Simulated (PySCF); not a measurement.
# Geometry relaxation, with input and output: H$_{2}$F$_{4}$

System: H$_{2}$F$_{4}$.
Method: PBE0-D3(BJ)/def2-SVPD geometry optimisation, gas phase (PySCF 2.14.0).

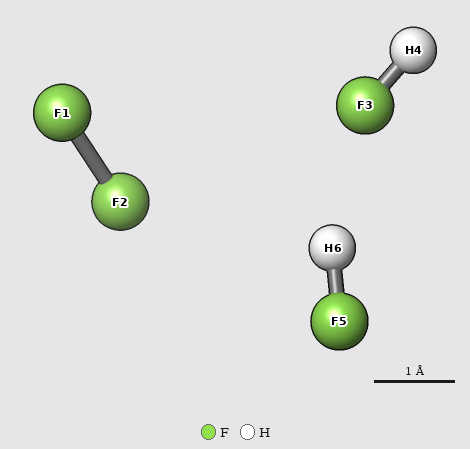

*The structure as given in the input (ball-and-stick view, seen on its broad side; atoms are numbered from 1 in the order of the input).*

Bond lengths as drawn: F–F 1.43 Å and F–H 0.92 to 0.94 Å.

The input
```
{"job": {"xc": "PBE0", "basis": "def2-SVPD", "d3": "d3bj", "grid": 2, "kind": "geom", "shake": 0.01}, "charge": 0, "multiplicity": 1, "parts": [{"atoms": "0-1", "charge": 0, "multiplicity": 1}, {"atoms": "2-3", "charge": 0, "multiplicity": 1}, {"atoms": "4-5", "charge": 0, "multiplicity": 1}]}
F      0.909232    -0.131776     0.140133
F     -0.310389    -0.145965    -0.602208
F     -2.371816     0.629757     1.936263
H     -2.625852     0.571557     2.820348
F     -3.053681     1.623636    -0.541883
H     -2.654990     1.221571     0.206079
```

The first line tells a small driver script what to run in PySCF; the rest is the geometry in Å.

Run on 1 CPU thread, shared host.

Launched with:
```bash
OMP_NUM_THREADS=1 python <driver script> task.json out
```

Log
```
step   0  E = -399.73495990  max force = 0.028742
step   1  E = -399.73620983  max force = 0.028934
step   2  E = -399.72936774  max force = 0.051207
step   3  E = -399.73660361  max force = 0.021373
step   4  E = -399.73763539  max force = 0.006368
step   5  E = -399.73785044  max force = 0.001366
step   6  E = -399.73800743  max force = 0.003377
step   7  E = -399.73817986  max force = 0.002631
step   8  E = -399.73834417  max force = 0.000928
step   9  E = -399.73841182  max force = 0.000524
step  10  E = -399.73844064  max force = 0.000677
step  11  E = -399.73845013  max force = 0.000326
optimisation converged
```

Trajectory as extended XYZ (Å, eV, eV/Å), 12 frames, from step=0 to step=11
```
6
Properties=species:S:1:pos:R:3:forces:R:3 step=0 energy=-10877.34230
F     0.9092   -0.1318    0.1401   -1.4780  -0.0211  -0.8803
F    -0.3104   -0.1460   -0.6022    1.4515   0.0349   0.8843
F    -2.3718    0.6298    1.9363    0.1051  -0.0676   0.0285
H    -2.6258    0.5716    2.8203   -0.0368   0.0326  -0.0399
F    -3.0537    1.6236   -0.5419    0.3708  -0.3429   0.5165
H    -2.6550    1.2216    0.2061   -0.4126   0.3640  -0.5091
6
Properties=species:S:1:pos:R:3:forces:R:3 step=1 energy=-10877.37631
F     0.8181   -0.2704    0.1617    1.4636  -0.3858   1.0937
F    -0.2325   -0.0008   -0.6205   -1.4879   0.3988  -1.0830
F    -2.3246    0.6051    1.9448    0.0764  -0.0327  -0.0272
H    -2.6612    0.5936    2.8028   -0.0407   0.0291  -0.0206
F    -3.0036    1.5917   -0.5674    0.0064   0.0121  -0.0695
H    -2.7036    1.2496    0.2373   -0.0178  -0.0215   0.1067
6
Properties=species:S:1:pos:R:3:forces:R:3 step=2 energy=-10877.19013
F     0.8792   -0.2885    0.2077   -2.6332   0.6794  -1.9429
F    -0.3008    0.0211   -0.6633    2.6074  -0.6637   1.9525
F    -2.3031    0.5944    1.9442    0.0538  -0.0204  -0.0274
H    -2.6721    0.6033    2.7893   -0.0327   0.0270  -0.0313
F    -2.9935    1.5864   -0.5684    0.0183  -0.0127  -0.0129
H    -2.7172    1.2520    0.2493   -0.0137  -0.0096   0.0621
6
Properties=species:S:1:pos:R:3:forces:R:3 step=3 energy=-10877.38703
F     0.8488   -0.2790    0.1847   -1.0990   0.2727  -0.8128
F    -0.2658    0.0092   -0.6424    1.0743  -0.2586   0.8225
F    -2.3167    0.6012    1.9444    0.0646  -0.0285  -0.0176
H    -2.6652    0.5972    2.7981   -0.0343   0.0288  -0.0347
F    -3.0001    1.5899   -0.5680    0.0227  -0.0107  -0.0191
H    -2.7084    1.2503    0.2420   -0.0283  -0.0037   0.0617
6
Properties=species:S:1:pos:R:3:forces:R:3 step=4 energy=-10877.41510
F     0.8360   -0.2776    0.1758   -0.3275   0.0749  -0.2397
F    -0.2567    0.0098   -0.6320    0.3036  -0.0614   0.2502
F    -2.3069    0.5964    1.9437    0.0575  -0.0239  -0.0198
H    -2.6704    0.6018    2.7913   -0.0320   0.0277  -0.0360
F    -2.9952    1.5870   -0.5680    0.0202  -0.0133  -0.0005
H    -2.7144    1.2513    0.2479   -0.0218  -0.0040   0.0459
6
Properties=species:S:1:pos:R:3:forces:R:3 step=5 energy=-10877.42095
F     0.8280   -0.2796    0.1707    0.0473  -0.0239   0.0359
F    -0.2572    0.0166   -0.6230   -0.0702   0.0369  -0.0246
F    -2.2868    0.5872    1.9407    0.0427  -0.0150  -0.0220
H    -2.6816    0.6126    2.7740   -0.0264   0.0245  -0.0370
F    -2.9865    1.5806   -0.5641    0.0086  -0.0098   0.0094
H    -2.7234    1.2513    0.2605   -0.0020  -0.0127   0.0383
6
Properties=species:S:1:pos:R:3:forces:R:3 step=6 energy=-10877.42523
F     0.8211   -0.2853    0.1666    0.1525  -0.0547   0.1092
F    -0.2656    0.0310   -0.6115   -0.1737   0.0670  -0.0979
F    -2.2576    0.5751    1.9337    0.0197  -0.0027  -0.0201
H    -2.6990    0.6305    2.7420   -0.0163   0.0178  -0.0340
F    -2.9768    1.5707   -0.5521   -0.0072  -0.0038   0.0155
H    -2.7296    1.2468    0.2800    0.0249  -0.0236   0.0273
6
Properties=species:S:1:pos:R:3:forces:R:3 step=7 energy=-10877.42992
F     0.8132   -0.2943    0.1618    0.1172  -0.0450   0.0816
F    -0.2804    0.0530   -0.5953   -0.1353   0.0563  -0.0720
F    -2.2258    0.5638    1.9222   -0.0063   0.0081  -0.0090
H    -2.7198    0.6536    2.6966   -0.0026   0.0080  -0.0258
F    -2.9711    1.5588   -0.5295   -0.0187   0.0002   0.0202
H    -2.7236    1.2338    0.3029    0.0457  -0.0276   0.0049
6
Properties=species:S:1:pos:R:3:forces:R:3 step=8 energy=-10877.43439
F     0.8004   -0.3074    0.1544    0.0251  -0.0131   0.0208
F    -0.3029    0.0870   -0.5701   -0.0389   0.0224  -0.0147
F    -2.1921    0.5544    1.9056   -0.0152   0.0088   0.0062
H    -2.7453    0.6839    2.6332    0.0039  -0.0017  -0.0007
F    -2.9740    1.5445   -0.4910   -0.0226   0.0040   0.0087
H    -2.6936    1.2064    0.3267    0.0477  -0.0204  -0.0204
6
Properties=species:S:1:pos:R:3:forces:R:3 step=9 energy=-10877.43623
F     0.7903   -0.3144    0.1508   -0.0269   0.0067  -0.0104
F    -0.3164    0.1085   -0.5553    0.0148   0.0017   0.0131
F    -2.1785    0.5514    1.9007    0.0018  -0.0019   0.0145
H    -2.7580    0.6986    2.6040   -0.0012  -0.0014   0.0085
F    -2.9843    1.5386   -0.4687   -0.0087  -0.0005  -0.0001
H    -2.6604    1.1860    0.3271    0.0202  -0.0046  -0.0255
6
Properties=species:S:1:pos:R:3:forces:R:3 step=10 energy=-10877.43701
F     0.7809   -0.3178    0.1499   -0.0348   0.0102  -0.0134
F    -0.3243    0.1231   -0.5478    0.0237  -0.0024   0.0132
F    -2.1690    0.5478    1.9070    0.0065  -0.0019   0.0065
H    -2.7652    0.7053    2.5938   -0.0020  -0.0011   0.0073
F    -2.9932    1.5360   -0.4609    0.0082  -0.0090   0.0045
H    -2.6367    1.1745    0.3168   -0.0015   0.0042  -0.0181
6
Properties=species:S:1:pos:R:3:forces:R:3 step=11 energy=-10877.43727
F     0.7727   -0.3191    0.1507   -0.0168   0.0031  -0.0018
F    -0.3278    0.1322   -0.5466    0.0065   0.0041   0.0006
F    -2.1638    0.5463    1.9126    0.0027   0.0013   0.0020
H    -2.7677    0.7069    2.5921    0.0010  -0.0019   0.0035
F    -2.9944    1.5328   -0.4608    0.0094  -0.0074  -0.0021
H    -2.6265    1.1698    0.3106   -0.0028   0.0008  -0.0022
```

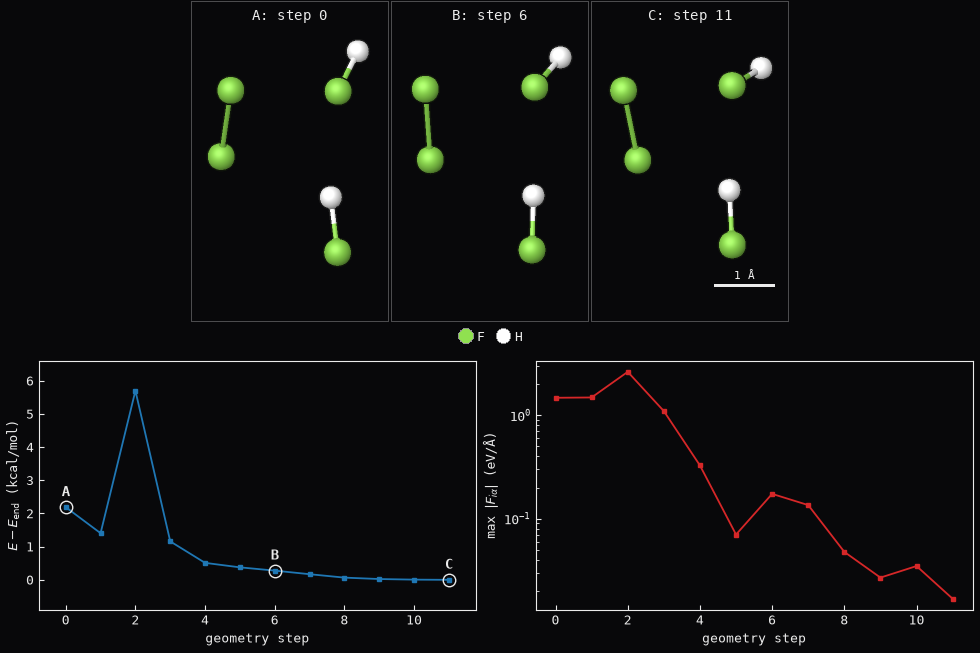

*Frames of the relaxation (ball-and-stick view, seen at a tilt) above the curves, on which the letters mark them (steps are counted from 0).*

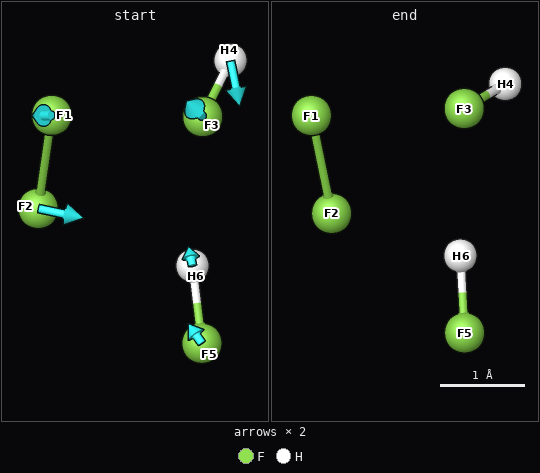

*Before (left) and after (right) the relaxation, at one scale (ball-and-stick view, seen at a tilt). The teal arrows give the displacements, magnified 2 times.*

The largest moves after the best rigid fit, 0.29 Å, are those of F2 and H4. By element the largest moves are F 0.29 Å, H 0.29 Å. Among the contacts that change: F1–F2 1.428 → 1.379 Å, F5–H6 0.938 → 0.929 Å. After 11 geometry steps the energy has fallen by 2.19 kcal/mol. Largest force component: 1.5 eV/Å at the start, 0.017 eV/Å at the end. (Atoms are counted from 1 in the order of the input.)

Key numbers

| quantity | value |
| --- | --- |
| outcome | converged |
| total energy | −399.738450 hartree |
| dipole moment | 3.44 D |
| point group | C1 |
| wall time | 41 s |
| peak memory | 0.46 GiB |

Hardware used: one thread of Arm Neoverse V1. The machine was shared with other jobs.
